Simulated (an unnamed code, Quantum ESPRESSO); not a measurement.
# Complex bands of ZrO2, fluorite type, lattice constant set to 4.767 Å, part 2 of 3

How good a tunnel barrier is ZrO2, fluorite type, lattice constant set to 4.767 Å?

Quantum ESPRESSO 7.5; plane-wave DFT, LDA, GBRV ultrasoft pseudopotentials; cross-check by the unnamed code with PAW datasets.

So far. Step 2 (SCF with pw.x): The run needed 11 iterations to bring the estimated error under 1e-09 Ry.

## (3) Complex band structure

Level of this step: complex band structure by pwcond; plane-wave DFT, LDA, GBRV ultrasoft pseudopotentials (Quantum ESPRESSO).

ikind = 0 solves one period of the crystal for all kz, real and complex, at each energy and k across. ewind and epsproj trim the two-dimensional plane-wave basis; nz1 sets the subslabs.

Input file cbs.in:

```
&inputcond
  outdir = './out'
  prefixl = 'scf'
  band_file = 'cbs'
  ikind = 0
  ewind = 4.0
  epsproj = 1e-05
  nz1 = 7
  energy0 = 6.9
  denergy = -0.23
/
4
  0.00000000 0.00000000 1.00000000
  0.50000000 0.00000000 1.00000000
  0.50000000 0.50000000 1.00000000
  0.25000000 0.00000000 1.00000000
40
```

On the command line:

```console
$ OMP_NUM_THREADS=1 mpirun -n 2 pwcond.x -in cbs.in > cbs.out
```

Output:

```text
[banner, memory and clock lines left out]
Program PWCOND v.7.5 starts

          URL

     ./out/scf.save/

     IMPORTANT: XC functional enforced from input :
     Exchange-correlation= PZ
                           (   1   1   0   0   0   0   0)
     Any further DFT definition will be discarded
     Please, verify this is what you really want

     Check: negative core charge=   -0.000004

     negative rho (up, down):  1.323E-01 0.000E+00
     Reading collected, re-writing distributed wavefunctions

===== INPUT FILE containing the left lead =====

     GEOMETRY:

     lattice parameter (alat)  =       6.3698  a.u.
     the volume                =     365.5124 (a.u.)^3
     the cross section         =      40.5750 (a.u.)^2
     l of the unit cell        =       1.4142 (alat)
     number of atoms/cell      =            6
     number of atomic types    =            2

     crystal axes: (cart. coord. in units of alat)
               a(1) = (  1.0000  0.0000  0.0000 )
               a(2) = (  0.0000  1.0000  0.0000 )
               a(3) = (  0.0000  0.0000  1.4142 )

   Cartesian axes

     site n.     atom                  positions (alat units)
          1        Zr     tau(  1)=(  0.0000  0.0000  1.4142  )
          2        O      tau(  2)=(  0.5000  0.0000  0.3536  )
          3        O      tau(  3)=(  0.0000  0.5000  0.3536  )
          4        Zr     tau(  4)=(  0.5000  0.5000  0.7071  )
          5        O      tau(  5)=(  0.5000  0.0000  1.0607  )
          6        O      tau(  6)=(  0.0000  0.5000  1.0607  )

     nr1s                      =           25
     nr2s                      =           25
     nr3s                      =           40
     nr1sx                     =           25
     nr2sx                     =           25
     nr3sx                     =           40
     nr1                       =           30
     nr2                       =           30
     nr3                       =           45
     nr1x                      =           30
     nr2x                      =           30
     nr3x                      =           45

 _______________________________
  Radii of nonlocal spheres:

     type       ibeta     ang. mom.          radius (alat units)
       Zr         1         0                    0.3503
       Zr         2         0                    0.3503
       Zr         3         1                    0.3503
       Zr         4         1                    0.3503
       Zr         5         2                    0.3503
       Zr         6         2                    0.3503
       O          1         0                    0.1967
       O          2         0                    0.1967
       O          3         1                    0.1967
       O          4         1                    0.1967
       O          5         2                    0.1967
----- General information -----

----- Complex band structure calculation -----

     nrx                       =           25
     nry                       =           25
     nz1                       =            7

     energy0               =         6.9E+00
     denergy               =        -2.3E-01
     nenergy               =         40
     ecut2d                =         4.0E+01
     ewind                 =         4.0E+00
     epsproj               =         1.0E-05

     number of k_|| points=    4
                       cryst. coord.
        k(    1) = (   0.0000000   0.0000000), wk =   0.2500000
        k(    2) = (   0.5000000   0.0000000), wk =   0.2500000
        k(    3) = (   0.5000000   0.5000000), wk =   0.2500000
        k(    4) = (   0.2500000   0.0000000), wk =   0.2500000
----- Information about left lead -----

     nocros                   =           18
     noins                    =           70
     norb                     =          106
     norbf                    =          106
     nrz                      =           40

      iorb      type   ibeta   ang. mom.   m       position (alat)
        1        1       1        0        1   taunew(   1)=(  0.0000  0.0000  0.0000)
        2        1       2        0        1   taunew(   2)=(  0.0000  0.0000  0.0000)
        3        1       3        1        1   taunew(   3)=(  0.0000  0.0000  0.0000)
        4        1       3        1        2   taunew(   4)=(  0.0000  0.0000  0.0000)
        5        1       3        1        3   taunew(   5)=(  0.0000  0.0000  0.0000)
        6        1       4        1        1   taunew(   6)=(  0.0000  0.0000  0.0000)
        7        1       4        1        2   taunew(   7)=(  0.0000  0.0000  0.0000)
        8        1       4        1        3   taunew(   8)=(  0.0000  0.0000  0.0000)
        9        1       5        2        1   taunew(   9)=(  0.0000  0.0000  0.0000)
       10        1       5        2        2   taunew(  10)=(  0.0000  0.0000  0.0000)
       11        1       5        2        3   taunew(  11)=(  0.0000  0.0000  0.0000)
       12        1       5        2        4   taunew(  12)=(  0.0000  0.0000  0.0000)
       13        1       5        2        5   taunew(  13)=(  0.0000  0.0000  0.0000)
       14        1       6        2        1   taunew(  14)=(  0.0000  0.0000  0.0000)
       15        1       6        2        2   taunew(  15)=(  0.0000  0.0000  0.0000)
       16        1       6        2        3   taunew(  16)=(  0.0000  0.0000  0.0000)
       17        1       6        2        4   taunew(  17)=(  0.0000  0.0000  0.0000)
       18        1       6        2        5   taunew(  18)=(  0.0000  0.0000  0.0000)
       19        2       1        0        1   taunew(  19)=(  0.5000  0.0000  0.3536)
       20        2       2        0        1   taunew(  20)=(  0.5000  0.0000  0.3536)
       21        2       3        1        1   taunew(  21)=(  0.5000  0.0000  0.3536)
       22        2       3        1        2   taunew(  22)=(  0.5000  0.0000  0.3536)
       23        2       3        1        3   taunew(  23)=(  0.5000  0.0000  0.3536)
       24        2       4        1        1   taunew(  24)=(  0.5000  0.0000  0.3536)
       25        2       4        1        2   taunew(  25)=(  0.5000  0.0000  0.3536)
       26        2       4        1        3   taunew(  26)=(  0.5000  0.0000  0.3536)
       27        2       5        2        1   taunew(  27)=(  0.5000  0.0000  0.3536)
       28        2       5        2        2   taunew(  28)=(  0.5000  0.0000  0.3536)
       29        2       5        2        3   taunew(  29)=(  0.5000  0.0000  0.3536)
       30        2       5        2        4   taunew(  30)=(  0.5000  0.0000  0.3536)
       31        2       5        2        5   taunew(  31)=(  0.5000  0.0000  0.3536)
[...]
35        2       3        1        2   taunew(  35)=(  0.0000  0.5000  0.3536)
       36        2       3        1        3   taunew(  36)=(  0.0000  0.5000  0.3536)
       37        2       4        1        1   taunew(  37)=(  0.0000  0.5000  0.3536)
       38        2       4        1        2   taunew(  38)=(  0.0000  0.5000  0.3536)
       39        2       4        1        3   taunew(  39)=(  0.0000  0.5000  0.3536)
       40        2       5        2        1   taunew(  40)=(  0.0000  0.5000  0.3536)
       41        2       5        2        2   taunew(  41)=(  0.0000  0.5000  0.3536)
       42        2       5        2        3   taunew(  42)=(  0.0000  0.5000  0.3536)
       43        2       5        2        4   taunew(  43)=(  0.0000  0.5000  0.3536)
       44        2       5        2        5   taunew(  44)=(  0.0000  0.5000  0.3536)
       45        1       1        0        1   taunew(  45)=(  0.5000  0.5000  0.7071)
       46        1       2        0        1   taunew(  46)=(  0.5000  0.5000  0.7071)
       47        1       3        1        1   taunew(  47)=(  0.5000  0.5000  0.7071)
       48        1       3        1        2   taunew(  48)=(  0.5000  0.5000  0.7071)
       49        1       3        1        3   taunew(  49)=(  0.5000  0.5000  0.7071)
       50        1       4        1        1   taunew(  50)=(  0.5000  0.5000  0.7071)
       51        1       4        1        2   taunew(  51)=(  0.5000  0.5000  0.7071)
       52        1       4        1        3   taunew(  52)=(  0.5000  0.5000  0.7071)
       53        1       5        2        1   taunew(  53)=(  0.5000  0.5000  0.7071)
       54        1       5        2        2   taunew(  54)=(  0.5000  0.5000  0.7071)
       55        1       5        2        3   taunew(  55)=(  0.5000  0.5000  0.7071)
       56        1       5        2        4   taunew(  56)=(  0.5000  0.5000  0.7071)
       57        1       5        2        5   taunew(  57)=(  0.5000  0.5000  0.7071)
       58        1       6        2        1   taunew(  58)=(  0.5000  0.5000  0.7071)
       59        1       6        2        2   taunew(  59)=(  0.5000  0.5000  0.7071)
       60        1       6        2        3   taunew(  60)=(  0.5000  0.5000  0.7071)
       61        1       6        2        4   taunew(  61)=(  0.5000  0.5000  0.7071)
       62        1       6        2        5   taunew(  62)=(  0.5000  0.5000  0.7071)
       63        2       1        0        1   taunew(  63)=(  0.5000  0.0000  1.0607)
       64        2       2        0        1   taunew(  64)=(  0.5000  0.0000  1.0607)
       65        2       3        1        1   taunew(  65)=(  0.5000  0.0000  1.0607)
       66        2       3        1        2   taunew(  66)=(  0.5000  0.0000  1.0607)
       67        2       3        1        3   taunew(  67)=(  0.5000  0.0000  1.0607)
       68        2       4        1        1   taunew(  68)=(  0.5000  0.0000  1.0607)
       69        2       4        1        2   taunew(  69)=(  0.5000  0.0000  1.0607)
       70        2       4        1        3   taunew(  70)=(  0.5000  0.0000  1.0607)
       71        2       5        2        1   taunew(  71)=(  0.5000  0.0000  1.0607)
       72        2       5        2        2   taunew(  72)=(  0.5000  0.0000  1.0607)
       73        2       5        2        3   taunew(  73)=(  0.5000  0.0000  1.0607)
       74        2       5        2        4   taunew(  74)=(  0.5000  0.0000  1.0607)
       75        2       5        2        5   taunew(  75)=(  0.5000  0.0000  1.0607)
       76        2       1        0        1   taunew(  76)=(  0.0000  0.5000  1.0607)
       77        2       2        0        1   taunew(  77)=(  0.0000  0.5000  1.0607)
       78        2       3        1        1   taunew(  78)=(  0.0000  0.5000  1.0607)
       79        2       3        1        2   taunew(  79)=(  0.0000  0.5000  1.0607)
       80        2       3        1        3   taunew(  80)=(  0.0000  0.5000  1.0607)
       81        2       4        1        1   taunew(  81)=(  0.0000  0.5000  1.0607)
       82        2       4        1        2   taunew(  82)=(  0.0000  0.5000  1.0607)
       83        2       4        1        3   taunew(  83)=(  0.0000  0.5000  1.0607)
       84        2       5        2        1   taunew(  84)=(  0.0000  0.5000  1.0607)
       85        2       5        2        2   taunew(  85)=(  0.0000  0.5000  1.0607)
       86        2       5        2        3   taunew(  86)=(  0.0000  0.5000  1.0607)
       87        2       5        2        4   taunew(  87)=(  0.0000  0.5000  1.0607)
       88        2       5        2        5   taunew(  88)=(  0.0000  0.5000  1.0607)
       89        1       1        0        1   taunew(  89)=(  0.0000  0.0000  1.4142)
       90        1       2        0        1   taunew(  90)=(  0.0000  0.0000  1.4142)
       91        1       3        1        1   taunew(  91)=(  0.0000  0.0000  1.4142)
       92        1       3        1        2   taunew(  92)=(  0.0000  0.0000  1.4142)
       93        1       3        1        3   taunew(  93)=(  0.0000  0.0000  1.4142)
       94        1       4        1        1   taunew(  94)=(  0.0000  0.0000  1.4142)
       95        1       4        1        2   taunew(  95)=(  0.0000  0.0000  1.4142)
       96        1       4        1        3   taunew(  96)=(  0.0000  0.0000  1.4142)
       97        1       5        2        1   taunew(  97)=(  0.0000  0.0000  1.4142)
       98        1       5        2        2   taunew(  98)=(  0.0000  0.0000  1.4142)
       99        1       5        2        3   taunew(  99)=(  0.0000  0.0000  1.4142)
      100        1       5        2        4   taunew( 100)=(  0.0000  0.0000  1.4142)
      101        1       5        2        5   taunew( 101)=(  0.0000  0.0000  1.4142)
      102        1       6        2        1   taunew( 102)=(  0.0000  0.0000  1.4142)
      103        1       6        2        2   taunew( 103)=(  0.0000  0.0000  1.4142)
      104        1       6        2        3   taunew( 104)=(  0.0000  0.0000  1.4142)
      105        1       6        2        4   taunew( 105)=(  0.0000  0.0000  1.4142)
      106        1       6        2        5   taunew( 106)=(  0.0000  0.0000  1.4142)
 ngper, shell number =          137          22
 ngper, n2d =          137         115
---  E-Ef =    6.9000000  k =    0.0000000   0.0000000
---  ie =          1  ik =          1
 Nchannels of the left tip =            0
 Right moving states:
   k1(2pi/a)   k2(2pi/a)   E-Ef (eV)
 Left moving states:
   k1(2pi/a)   k2(2pi/a)   E-Ef (eV)

---  E-Ef =    6.6700000  k =    0.0000000   0.0000000
---  ie =          2  ik =          1
 Nchannels of the left tip =            0
 Right moving states:
   k1(2pi/a)   k2(2pi/a)   E-Ef (eV)
 Left moving states:
   k1(2pi/a)   k2(2pi/a)   E-Ef (eV)
[... further energies and points left out ...]
---  E-Ef =   -1.8400000  k =    0.2500000   0.0000000
---  ie =         39  ik =          4
 Nchannels of the left tip =            5
 Right moving states:
   k1(2pi/a)   k2(2pi/a)   E-Ef (eV)
   0.0610573   0.0000000  -1.8400000
   0.1167100   0.0000000  -1.8400000
   0.2301826   0.0000000  -1.8400000
  -0.2715710  -0.0000000  -1.8400000
  -0.3146681  -0.0000000  -1.8400000
 Left moving states:
   k1(2pi/a)   k2(2pi/a)   E-Ef (eV)
  -0.0610573   0.0000000  -1.8400000
  -0.1167100   0.0000000  -1.8400000
  -0.2301826   0.0000000  -1.8400000
   0.2715710  -0.0000000  -1.8400000
   0.3146681  -0.0000000  -1.8400000

---  E-Ef =   -2.0700000  k =    0.2500000   0.0000000
---  ie =         40  ik =          4
 Nchannels of the left tip =            3
 Right moving states:
   k1(2pi/a)   k2(2pi/a)   E-Ef (eV)
   0.1790850   0.0000000  -2.0700000
  -0.3030931  -0.0000000  -2.0700000
  -0.3468126  -0.0000000  -2.0700000
 Left moving states:
   k1(2pi/a)   k2(2pi/a)   E-Ef (eV)
  -0.1790850   0.0000000  -2.0700000
   0.3030931  -0.0000000  -2.0700000
   0.3468125  -0.0000000  -2.0700000

Note: The following floating-point exceptions are signalling: IEEE_UNDERFLOW_FLAG
Note: The following floating-point exceptions are signalling: IEEE_UNDERFLOW_FLAG
```

Read from the output:

- peak of the smallest κ at the zone centre: 0.262 Å⁻¹
- energy of the peak at the zone centre: 1.84 eV
- peak of the smallest κ at (1/2, 0): 0.45 Å⁻¹
- peak of the smallest κ at (1/2, 1/2): 0.527 Å⁻¹
- peak of the smallest κ at (1/4, 0): 0.325 Å⁻¹

K across = (0, 0) in the cell's reciprocal vectors; values within 0.0025 1/Å of each other count once, columns are sorted by size at each energy, a dash where no further value was kept. Im kz of the slowest decaying states against energy, zero at the highest filled level of the SCF mesh:

| energy (eV) | decay 1 (Å⁻¹) | decay 2 (Å⁻¹) | decay 3 (Å⁻¹) |
| --- | --- | --- | --- |
| -2.07 | 0.128 | 0.787 | 0.991 |
| -1.61 | 0.695 | 0.968 | 1.21 |
| -0.92 | 0.454 | 0.93 | 1.16 |
| -0.46 | 0.093 | 0.113 | 0.902 |
| 0.00 | 0.012 | 0.173 | 0.406 |
| 0.46 | 0.177 | 0.216 | 0.507 |
| 1.15 | 0.251 | 0.265 | 0.594 |
| 1.61 | 0.261 | 0.302 | 0.63 |
| 2.07 | 0.261 | 0.33 | 0.657 |
| 2.76 | 0.236 | 0.358 | 0.601 |
| 3.22 | 0.191 | 0.37 | 0.473 |
| 3.68 | 0.071 | 0.161 | 0.376 |
| 4.37 | 0.038 | 0.377 | 0.622 |
| 4.83 | 0.371 | 0.569 | 0.698 |
| 5.29 | 0.202 | 0.36 | 0.519 |
| 5.75 | 0.038 | 0.314 | 0.343 |
| 6.44 | 0.302 | 0.388 | 0.395 |
| 6.90 | 0.26 | 0.335 | 0.414 |

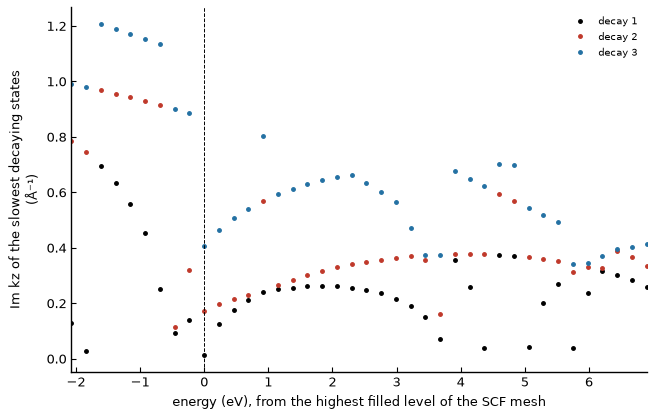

Im kz of the slowest decaying states, plotted against energy.

K across = (0, 0) in the cell's reciprocal vectors. Table of Re kz of states that move upwards by energy, zero at the highest filled level of the SCF mesh:

| energy (eV) | channel 1 (Å⁻¹) | channel 2 (Å⁻¹) | channel 3 (Å⁻¹) | channel 4 (Å⁻¹) |
| --- | --- | --- | --- | --- |
| -2.070 | -0.445 | -0.322 | - | - |
| -1.610 | -0.380 | -0.255 | 0.148 | 0.148 |
| -0.920 | -0.274 | -0.131 | 0.404 | 0.404 |
| -0.460 | -0.188 | - | - | - |
| 0.000 | - | - | - | - |
| 0.460 | - | - | - | - |
| 0.920 | - | - | - | - |
| 1.610 | - | - | - | - |
| 2.070 | - | - | - | - |
| 2.530 | - | - | - | - |
| 2.990 | - | - | - | - |
| 3.450 | - | - | - | - |
| 3.910 | 0.132 | 0.281 | - | - |
| 4.600 | 0.278 | 0.367 | 0.657 | - |
| 5.060 | -0.468 | - | - | - |
| 5.520 | -0.249 | - | - | - |
| 5.980 | - | - | - | - |

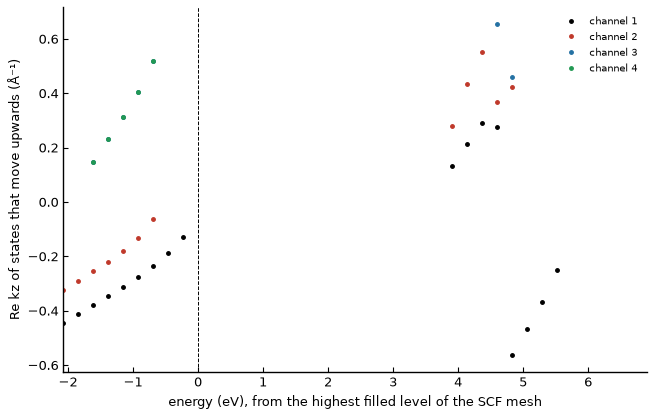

Re kz of states that move upwards, plotted against energy.

K across = (1/2, 0) in the cell's reciprocal vectors; values within 0.0025 1/Å of each other count once, columns are sorted by size at each energy, a dash where no further value was kept. Im kz of the slowest decaying states against energy, zero at the highest filled level of the SCF mesh:

| energy (eV) | decay 1 (Å⁻¹) | decay 2 (Å⁻¹) | decay 3 (Å⁻¹) |
| --- | --- | --- | --- |
| -2.07 | 0.122 | 0.257 | 1.08 |
| -1.61 | 0.15 | 0.415 | 1.06 |
| -0.92 | 0.317 | 0.535 | 1.02 |
| -0.46 | 0.097 | 0.371 | 0.585 |
| 0.00 | 0.291 | 0.408 | 0.618 |
| 0.46 | 0.383 | 0.431 | 0.64 |
| 1.15 | 0.449 | 0.468 | 0.653 |
| 1.61 | 0.45 | 0.506 | 0.651 |
| 2.07 | 0.443 | 0.53 | 0.644 |
| 2.76 | 0.417 | 0.531 | 0.635 |
| 3.22 | 0.387 | 0.495 | 0.639 |
| 3.68 | 0.34 | 0.421 | 0.649 |
| 4.37 | 0.207 | 0.611 | 0.667 |
| 4.83 | 0.403 | 0.68 | 1.60 |
| 5.29 | 0.467 | 0.693 | 1.57 |
| 5.75 | 0.081 | 0.473 | 0.708 |
| 6.44 | 0.319 | 0.435 | 0.734 |
| 6.90 | 0.383 | 0.754 | 1.46 |

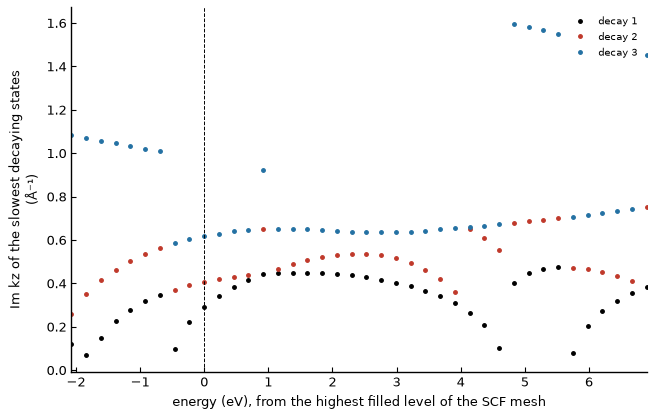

Im kz of the slowest decaying states against energy.

K across = (1/2, 1/2) in the cell's reciprocal vectors; values within 0.0025 1/Å of each other count once, columns are sorted by size at each energy, a dash where no further value was kept. Table of Im kz of the slowest decaying states by energy, zero at the highest filled level of the SCF mesh:

| energy (eV) | decay 1 (Å⁻¹) | decay 2 (Å⁻¹) | decay 3 (Å⁻¹) |
| --- | --- | --- | --- |
| -2.07 | 0.382 | 0.468 | 0.474 |
| -1.61 | 0.178 | 0.192 | 0.279 |
| -0.92 | 0.419 | 0.475 | 0.517 |
| -0.46 | 0.293 | 0.299 | 0.497 |
| 0.00 | 0.029 | 0.513 | 0.668 |
| 0.46 | 0.48 | 0.484 | 0.523 |
| 1.15 | 0.527 | 0.661 | 0.774 |
| 1.61 | 0.522 | 0.728 | 0.804 |
| 2.07 | 0.51 | 0.774 | 0.828 |
| 2.76 | 0.474 | 0.82 | 0.857 |
| 3.22 | 0.432 | 0.839 | 0.872 |
| 3.68 | 0.363 | 0.85 | - |
| 4.37 | 0.042 | 0.804 | 0.856 |
| 4.83 | 0.712 | 0.853 | 0.904 |
| 5.29 | 0.064 | 0.592 | 0.845 |
| 5.75 | 0.144 | 0.831 | 0.91 |
| 6.44 | 0.513 | 0.799 | 0.862 |
| 6.90 | 0.573 | 0.768 | 0.777 |

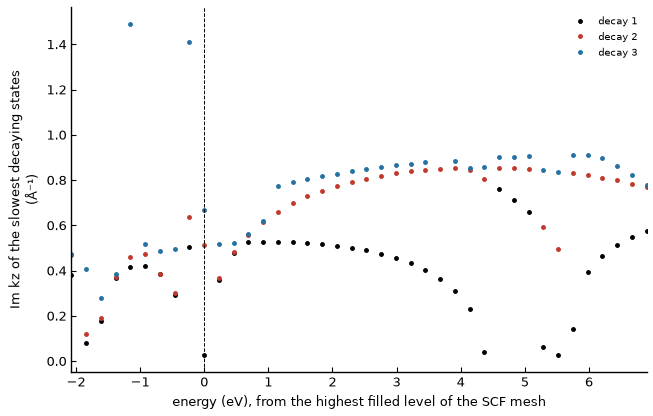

Im kz of the slowest decaying states, plotted against energy.

K across = (1/4, 0) in the cell's reciprocal vectors; values within 0.0025 1/Å of each other count once, columns are sorted by size at each energy, a dash where no further value was kept. Im kz of the slowest decaying states against energy, zero at the highest filled level of the SCF mesh:

| energy (eV) | decay 1 (Å⁻¹) | decay 2 (Å⁻¹) | decay 3 (Å⁻¹) |
| --- | --- | --- | --- |
| -2.07 | 0.25 | 0.281 | 0.619 |
| -0.92 | 0.236 | 0.416 | 0.686 |
| 0.00 | 0.177 | 0.191 | 0.411 |
| 0.92 | 0.278 | 0.315 | 0.479 |
| 2.07 | 0.323 | 0.382 | 0.502 |
| 2.99 | 0.311 | 0.396 | 0.48 |
| 3.91 | 0.215 | 0.362 | 0.403 |
| 5.06 | 0.406 | 0.525 | 0.692 |
| 5.98 | 0.182 | 0.331 | 0.574 |

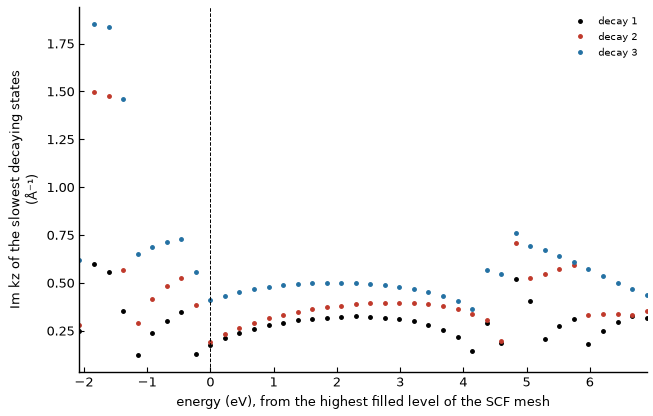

Im kz of the slowest decaying states, plotted against energy.

[end of part 2 of 3]

[Logs are printed without paths, hosts, clocks, repeated set-up lines and the standing remarks that a program may print on its own settings, such as how far it seeks lower states.]

[Hosts, paths, dates, database ids (printed as entryN), source tags and the programs' standing remarks are cut or masked in the printed files.]

[Maps of the electrostatic potential energy from the unnamed code leave out the sawtooth potential of an applied field or a dipole correction, so their vacuum need not be flat; planar profiles and work functions include it.]
